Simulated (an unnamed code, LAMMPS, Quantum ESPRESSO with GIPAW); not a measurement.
# Melt-quench, DFT and GIPAW on a model amorphous boron-doped silica, part 3 of 3

LAMMPS, the unnamed code and Quantum ESPRESSO with GIPAW; PBE.

So far. Step 3 (Field gradients): The largest coupling is 7.4 MHz, on O28 (bridging B-O-Si).

### Step 5. Magnetic response

Level of this step: DFT, PBE, plane-wave PAW (pslibrary 1.0.0 recipes), scalar-relativistic, GIPAW shieldings (Quantum ESPRESSO with GIPAW).

Linear response to a magnetic field of long wavelength gives the induced current, and from it the shielding tensor of every atom at once.

nmr.in

```
&inputgipaw
  job = 'nmr'
  prefix = 'x'
  tmp_dir = './tmp/'
  restart_mode = 'from_scratch'
  verbosity = 'low'
  q_gipaw = 0.01
  spline_ps = .true.
  conv_threshold = 1.0d-12
  use_nmr_macroscopic_shape = .false.
  pawproj(1) = .true.
  pawproj(2) = .true.
  pawproj(3) = .true.
/
```

Launch:

```
$ mpirun -np 6 gipaw.x -in nmr.in > nmr.out
```

Output:

```text
[banner, memory and clock lines left out]
[a note of our patched build left out]

     Parallelizing q-star over 1 images

     IMPORTANT: XC functional enforced from input :
     Exchange-correlation= PBE
                           (   1   4   3   4   0   0   0)
     Any further DFT definition will be discarded
     Please, verify this is what you really want

     Check: negative core charge=   -0.000003

     negative rho (up, down):  2.636E-04 0.000E+00
[...]
alpha_pv=     38.9287 eV

     spline_ps is .false., expect some extrapolation errors

     q-space interpolation up to    60.00 Rydberg

     GIPAW job: nmr
     NMR macroscopic correction: no
[...]
Computing the magnetic susceptibility     isolve=0    ethr=  0.1000E-11
     Starting from scratch
     k-point #    1 of     1      pool #  1

     End of magnetic susceptibility calculation

     f-sum rule (1st term):
          -210.6595          0.0364          0.1015
             0.0358       -210.7327          0.0318
             0.1021          0.0316       -210.7148

     f-sum rule (2nd term):
            -4.7731          0.0007         -0.0047
             0.0003         -4.7730          0.0090
            -0.0047          0.0098         -4.7718

     f-sum rule (should be  -215.4859):
          -215.4326          0.0371          0.0968
             0.0361       -215.5057          0.0408
             0.0973          0.0414       -215.4866

[... susceptibilities left out ...]
     Contributions to the NMR chemical shifts: -------------------------------

     Macroscopic shape contribution in ppm:                    0.00
             0.0000          0.0000          0.0000
             0.0000          0.0000          0.0000
             0.0000          0.0000          0.0000

     Core contribution in ppm:

     Atom  1  Si  pos: (  0.206998  1.037450  0.317327)  core sigma:         837.79
     Atom  2  Si  pos: (  0.289357  0.932249  0.960914)  core sigma:         837.79
     Atom  3  Si  pos: (  0.846426  1.005689  0.078931)  core sigma:         837.79
     Atom  4  Si  pos: (  0.172597  0.636381  0.714890)  core sigma:         837.79
     Atom  5  Si  pos: (  0.815569  0.581445  0.469805)  core sigma:         837.79
[...]
Atom 11  Si  pos: (  0.642096  1.097459  0.861501)  core sigma:         837.79
     Atom 12  B   pos: (  0.778977  0.890906  0.606629)  core sigma:         165.26
     Atom 13  B   pos: (  0.563164  0.008915  0.258643)  core sigma:         165.26
     Atom 14  B   pos: (  0.111143  0.092048  0.948346)  core sigma:         165.26
     Atom 15  B   pos: (  0.325123  0.698051  0.408262)  core sigma:         165.26
     Atom 16  O   pos: (  0.349438  0.796596  1.107833)  core sigma:         271.07
     Atom 17  O   pos: (  0.848187  0.800542  0.038890)  core sigma:         271.07
     Atom 18  O   pos: (  0.217107  0.826809  0.794022)  core sigma:         271.07
     Atom 19  O   pos: (  0.907538  0.180882  0.466402)  core sigma:         271.07
     Atom 20  O   pos: (  0.209102  0.030850  0.469260)  core sigma:         271.07
[...]
Atom 43  O   pos: (  0.447742  0.650752  0.290074)  core sigma:         271.07

     Bare contribution in ppm:

     Atom  1  Si  pos: (  0.206998  1.037450  0.317327)  bare sigma:         -25.93
[...]
Atom  2  Si  pos: (  0.289357  0.932249  0.960914)  bare sigma:         -25.74
[...]
Atom  3  Si  pos: (  0.846426  1.005689  0.078931)  bare sigma:         -25.15
[...]
Atom  4  Si  pos: (  0.172597  0.636381  0.714890)  bare sigma:         -26.10
[...]
Atom  5  Si  pos: (  0.815569  0.581445  0.469805)  bare sigma:         -25.67
[...]
Atom 11  Si  pos: (  0.642096  1.097459  0.861501)  bare sigma:         -25.83
[...]
Atom 19  O   pos: (  0.907538  0.180882  0.466402)  Total sigma:         193.25
[...]
O      19    anisotropy:     65.16    eta:    0.4176
[...]
Atom 20  O   pos: (  0.209102  0.030850  0.469260)  Total sigma:         203.58
[...]
O      20    anisotropy:     61.91    eta:    0.2683
[...]
Atom 21  O   pos: (  0.031140  1.069522  0.207527)  Total sigma:         207.34
[...]
O      21    anisotropy:     71.36    eta:    0.4517
[...]
Atom 22  O   pos: (  0.691693  0.922744  0.755733)  Total sigma:         164.85
[...]
O      22    anisotropy:   -108.24    eta:    0.3888
[...]
Atom 23  O   pos: (  0.575293  0.128137  0.389135)  Total sigma:         179.96
[...]
O      23    anisotropy:   -106.60    eta:    0.3123
[...]
Atom 24  O   pos: (  0.216739  0.835505  0.377376)  Total sigma:         169.85
[...]
O      24    anisotropy:    -96.01    eta:    0.2927
[...]
Atom 25  O   pos: ( -0.070222  0.527149  1.118423)  Total sigma:         222.42
[...]
O      25    anisotropy:    100.85    eta:    0.0268
[...]
Atom 26  O   pos: (  0.183333  0.497705  0.871531)  Total sigma:         205.71
[...]
O      26    anisotropy:     79.29    eta:    0.2069
[...]
Atom 27  O   pos: (  0.767356  1.122779  1.029126)  Total sigma:         203.22
[...]
O      27    anisotropy:     59.17    eta:    0.3722
[...]
Atom 28  O   pos: (  0.692411  1.064486  0.207475)  Total sigma:         186.96
[...]
O      28    anisotropy:   -113.52    eta:    0.4466
[...]
Atom 29  O   pos: (  0.443731  1.067283  0.917524)  Total sigma:         210.83
[...]
O      29    anisotropy:     92.05    eta:    0.1570
[...]
Atom 30  O   pos: (  0.921784  0.982290  0.561775)  Total sigma:         159.00
[...]
O      30    anisotropy:   -109.83    eta:    0.4494
[...]
Atom 31  O   pos: (  0.402463 -0.041153  0.201590)  Total sigma:         182.12
[...]
O      31    anisotropy:    -98.91    eta:    0.6209
[...]
Atom 32  O   pos: (  0.094552  0.120597  0.775527)  Total sigma:         176.96
[...]
O      32    anisotropy:   -103.31    eta:    0.2683
[...]
Atom 33  O   pos: (  0.717013  0.764385  0.499466)  Total sigma:         177.02
[...]
O      33    anisotropy:   -105.37    eta:    0.8841
[...]
Atom 34  O   pos: (  0.090352  0.226227  1.060417)  Total sigma:         180.19
[...]
O      34    anisotropy:   -103.72    eta:    0.3713
[...]
Atom 35  O   pos: (  0.979331  0.596748  0.598764)  Total sigma:         206.88
[...]
O      35    anisotropy:     81.36    eta:    0.0818
[...]
Atom 36  O   pos: (  0.309399  0.603320  0.557305)  Total sigma:         171.09
[...]
O      36    anisotropy:    -85.40    eta:    0.3253
[...]
Atom 37  O   pos: (  0.673353  0.137995  0.717919)  Total sigma:         211.12
[...]
O      37    anisotropy:     81.83    eta:    0.1105
[...]
Atom 38  O   pos: (  0.878643  0.551268  0.271486)  Total sigma:         206.09
[...]
O      38    anisotropy:     79.92    eta:    0.0593
[...]
Atom 39  O   pos: (  0.687712  0.424897  0.528048)  Total sigma:         209.95
[...]
O      39    anisotropy:     63.65    eta:    0.4277
[...]
Atom 40  O   pos: (  0.302103  0.457816  0.062178)  Total sigma:         204.27
[...]
O      40    anisotropy:     71.77    eta:    0.1405
[...]
Atom 41  O   pos: (  0.635809  0.538782  0.028194)  Total sigma:         209.31
[...]
O      41    anisotropy:     74.07    eta:    0.1751
[...]
Atom 42  O   pos: (  0.136303  1.058599  1.029271)  Total sigma:         169.25
[...]
O      42    anisotropy:     95.66    eta:    0.9047
[...]
Atom 43  O   pos: (  0.447742  0.650752  0.290074)  Total sigma:         174.43
[...]
O      43    anisotropy:   -103.43    eta:    0.5890
[...]
```

This build of gipaw.x prints that it isn't audited and that its numbers are no references by themselves.

The f-sum rule, a check on cutoff and mesh, is missed by at most 0.053 electrons on its diagonal, or 0.001 an atom. Its off-diagonal terms don't vanish on a single k-point.

### Step 6. Sites, surroundings and shifts

A spectrum shows classes of sites and no single atoms, so each atom is labelled by its neighbours.

Reference lines, from the same functional and files: 29Si: δ = (307.6 − σ) / 1.246, zero at TMS, fitted to 11 measured sites in Al2Si2O5(OH)4, Al2SiO5, BaSiO3, Li2Si2O5, LiAlSi2O6, Mg3Si4O10(OH)2, Na2Si2O5, SiO2 and SrLi2SiO4 and others, with a scatter of 1.4 ppm (standard error over the points kept); 11B: δ = (94.1 − σ) / 0.982, zero at BF3·OEt2, fitted to 4 measured sites in BN, Ca(BH4)2, CaB2Si2O8 and Na2Al2B2O7, with a scatter of 0.19 ppm (standard error over the points kept); 17O: δ = (263.5 − σ) / 1.182, zero at liquid water, fitted to 7 measured sites in Al2O3, Li2SO4·H2O, MgO, Na2Si2O5 and SiO2, with a scatter of 5.0 ppm (standard error over the points kept). Those crystals were relaxed in atoms and cell by the unnamed code on the PAW set used for this model (soft_1). The σ that goes into the lines is σ_iso plus the shape term of a spherical sample, 7.0 ppm here. The silicon line rests on four-coordinate oxides alone. NaBH4 (an ordered model of a disordered phase, 8 ppm off the line) was left out of the boron fit. Of the shifts, some of 29Si (fitted from -108.5 to -68 ppm) lie beyond the fitted range, where the error can exceed the scatter.

The shieldings hold no macroscopic shape term. Neighbours count within bond cut-offs, each next neighbour once, also across a shared edge; Qn counts bridges to any network cation, and angles are those at anions between two network cations; modifiers count anions within a fixed reach (Li 2.6, Na and Ca 3.0, Sr 3.2, Ba 3.4, K 3.45 Å to O), and bonds to H stay out of an anion's mean; (×n) marks like atoms. Qn is a tetrahedron with n bridging anions; a number in brackets is a coordination number. C_Q is for 11B and 17O.

```csv
atom,surroundings,further,mean bond (Å),bridge angle (°),σ_iso (ppm),span (ppm),δ_iso (ppm),C_Q (MHz),η_Q
Si1,Q4,"next 2 B, 2 Si",1.636,140,433.6,23.3,-106.7,-,-
Si2,Q4,"next 1 B, 3 Si",1.629,147,436.0,7.5,-108.7,-,-
Si3,Q4,"next 1 B, 3 Si",1.632,155,447.8,23.5,-118.1,-,-
Si4,Q4,"next 1 B, 3 Si",1.632,146,432.3,21.0,-105.7,-,-
Si5,Q4,"next 1 B, 3 Si",1.631,141,431.9,34.5,-105.4,-,-
Si6,Q4,"next 1 B, 3 Si",1.630,143,431.1,28.0,-104.8,-,-
Si7,Q4,"next 1 B, 3 Si",1.634,145,432.9,19.6,-106.2,-,-
Si8,Q4,next 4 Si,1.635,149,439.1,24.8,-111.2,-,-
Si9,Q4,"next 2 B, 2 Si",1.624,137,427.5,53.7,-101.8,-,-
Si10,Q4,"next 1 B, 3 Si",1.634,138,426.7,34.5,-101.2,-,-
Si11,Q4,"next 1 B, 3 Si",1.631,142,431.5,29.5,-105.0,-,-
B12,B[3],next 3 Si,1.368,135,75.0,5.8,12.3,2.58,0.14
B13,B[3],next 3 Si,1.376,147,78.3,12.0,8.9,2.31,0.10
B14,B[3],next 3 Si,1.372,138,75.9,9.8,11.4,2.49,0.16
B15,B[3],next 3 Si,1.378,135,74.6,11.0,12.7,2.44,0.17
O16,bridging Si-O-Si,-,1.627,167,209.7,-,39.6,-6.82,0.09
O17,bridging Si-O-Si,-,1.625,160,206.8,-,42.0,-6.69,0.11
O18,bridging Si-O-Si,-,1.637,145,203.0,-,45.2,-6.42,0.09
O19,bridging Si-O-Si,-,1.633,127,193.3,-,53.5,-5.20,0.58
O20,bridging Si-O-Si,-,1.627,125,203.6,-,44.8,-5.25,0.42
O21,bridging Si-O-Si,-,1.630,157,207.3,-,41.6,-7.33,0.12
O22,bridging B-O-Si,-,1.499,134,164.9,-,77.5,-5.72,0.63
O23,bridging B-O-Si,-,1.505,144,180.0,-,64.8,-6.65,0.45
O24,bridging B-O-Si,-,1.510,145,169.8,-,73.3,-6.69,0.54
O25,bridging Si-O-Si,-,1.642,158,222.4,-,28.8,-7.14,0.03
O26,bridging Si-O-Si,-,1.631,148,205.7,-,43.0,-6.54,0.29
O27,bridging Si-O-Si,-,1.644,138,203.2,-,45.1,-6.46,0.28
O28,bridging B-O-Si,-,1.497,165,187.0,-,58.8,-7.39,0.50
O29,bridging Si-O-Si,-,1.624,148,210.8,-,38.6,-6.35,0.12
O30,bridging B-O-Si,-,1.498,148,159.0,-,82.5,-6.38,0.41
O31,bridging B-O-Si,-,1.509,134,182.1,-,62.9,-6.61,0.62
O32,bridging B-O-Si,-,1.491,150,177.0,-,67.3,-6.54,0.51
O33,bridging B-O-Si,-,1.503,123,177.0,-,67.3,-6.01,0.79
O34,bridging B-O-Si,-,1.497,138,180.2,-,64.6,-6.44,0.39
O35,bridging Si-O-Si,-,1.621,163,206.9,-,42.0,-6.66,0.08
O36,bridging B-O-Si,-,1.510,127,171.1,-,72.3,-6.06,0.14
O37,bridging Si-O-Si,-,1.638,148,211.1,-,38.4,-6.57,0.17
O38,bridging Si-O-Si,-,1.634,144,206.1,-,42.6,-6.39,0.24
O39,bridging Si-O-Si,-,1.630,133,210.0,-,39.4,-6.07,0.23
O40,bridging Si-O-Si,-,1.625,136,204.3,-,44.2,-5.71,0.26
O41,bridging Si-O-Si,-,1.639,136,209.3,-,39.9,-6.20,0.32
O42,bridging B-O-Si,-,1.506,127,169.3,-,73.8,-6.34,0.62
O43,bridging B-O-Si,-,1.500,134,174.4,-,69.4,-6.36,0.57
```

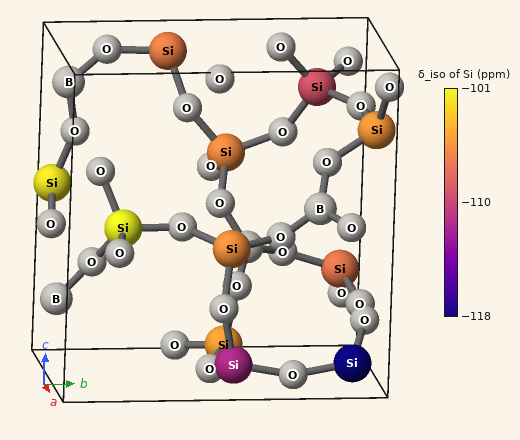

The Si atoms coloured by δ_iso. Bonds to atoms that aren't drawn are left out.

Gathered by surroundings (P_Q = |C_Q| (1 + η²/3)^½):

```csv
nucleus,surroundings,atoms,scale,mean (ppm),range (ppm),mean P_Q (MHz)
29Si,Q4,11,δ_iso,-106.8,-118.1 to -101.2,-
11B,B[3],4,δ_iso,11.3,8.9 to 12.7,2.46
17O,bridging B-O-Si,12,δ_iso,69.6,58.8 to 82.5,6.73
17O,bridging Si-O-Si,16,δ_iso,41.8,28.8 to 53.5,6.42
```

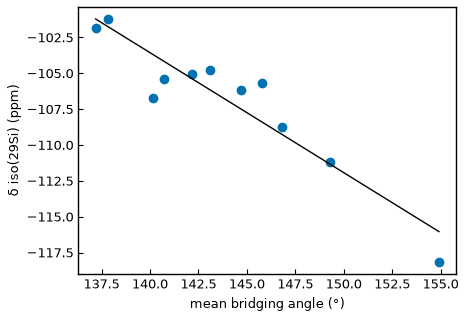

δ_iso of the Q4 sites against their mean bridging angle, with a straight-line fit.

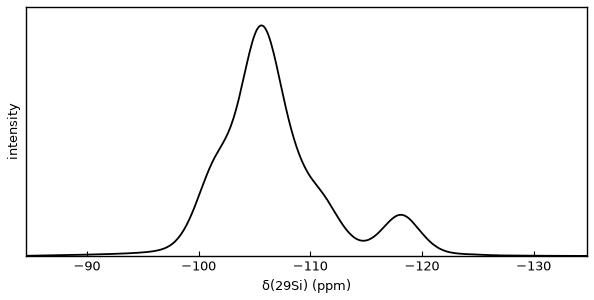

Simulated spectrum: 29Si MAS at 12.5 kHz, 11.7 T (99.0 MHz), lines broadened by 4 ppm; rigid lattice, with dipolar and J couplings left out. Well-separated maxima, weaker and overlapping ones left out (ppm: height): -105.6: 1.00, -118.1: 0.18.

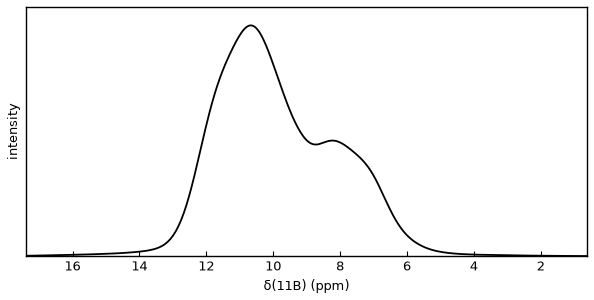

Simulated spectrum: 11B fast MAS, 23.5 T (321.1 MHz), central transition to second order, lines broadened by 1.2 ppm; rigid lattice, with dipolar and J couplings and satellite transitions left out. Well-separated maxima, weaker and overlapping ones left out (ppm: height): 10.7: 1.00.

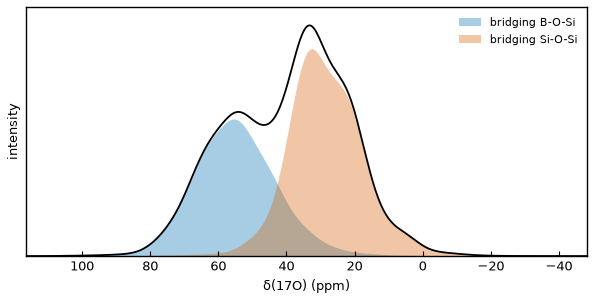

Simulated spectrum: 17O fast MAS, 23.5 T (135.7 MHz), central transition to second order, lines broadened by 8 ppm; rigid lattice, with dipolar and J couplings and satellite transitions left out. Well-separated maxima, weaker and overlapping ones left out (ppm: height): 54.0: 0.62, 33.1: 1.00.

### Step 7. Results

```
non-bridging anions per network cation : 0.00
share of four-coordinate boron         : 0 of 4
29Si in Q4                             : 11 atoms, mean δ_iso -106.8 ppm
11B, B with 3 neighbours               : 4 atoms, mean δ_iso 11.3 ppm, mean P_Q 2.46 MHz
17O, bridging B-O-Si                   : 12 atoms, mean δ_iso 69.6 ppm, mean P_Q 6.73 MHz
17O, bridging Si-O-Si                  : 16 atoms, mean δ_iso 41.8 ppm, mean P_Q 6.42 MHz
```

**Reading.** The 43 atoms fall into 4 classes of surroundings; 29Si covers δ_iso -118.1 to -101.2 ppm over Q4. Over the 11 sites of class Q4, δ_iso falls with the mean bridging angle, by 0.84 ppm for each degree (correlation -0.93). The cell shrank by 4.8 % in volume. A cell this small, quenched at 100 K/ps, samples local units but gives no reliable shares of them. Strain and the lack of motion tend to raise the couplings of tetrahedral and modifier sites above measured ones. In tests on four oxide crystals this set-up gave field gradients 4 to 9 % above those of a second PAW code at oxygen, and 6 % below at Al in corundum. The response used a single k-point, (¼, ¼, ¼). In tests on three oxide cells of about 25 atoms that left errors of 1 to 3.5 ppm on Si and Al, under 1 ppm on B, Li and H and 5 to 12 ppm on O (r.m.s., against a shifted 2×2×2 mesh); other nuclei were not tested. Spans missed by up to 10 ppm on Si and Al and by tens of ppm on O, so none are given for anions.

[Banner, clock, file and message-heading lines were taken out of the pw.x and gipaw.x logs.]

[Logs are printed without paths, hosts, clocks, repeated set-up lines and the standing remarks that a program may print on its own settings, such as how far it seeks lower states.]

[Hosts, paths, dates, database ids (printed as entryN), source tags and the programs' standing remarks are cut or masked in the printed files.]

[Where a shifted k mesh is named, it is that of the shielding runs; field gradients and relaxations by the unnamed code can have run on the unshifted mesh.]

[This study's Quantum ESPRESSO runs used a patched development version (8.0dev).]
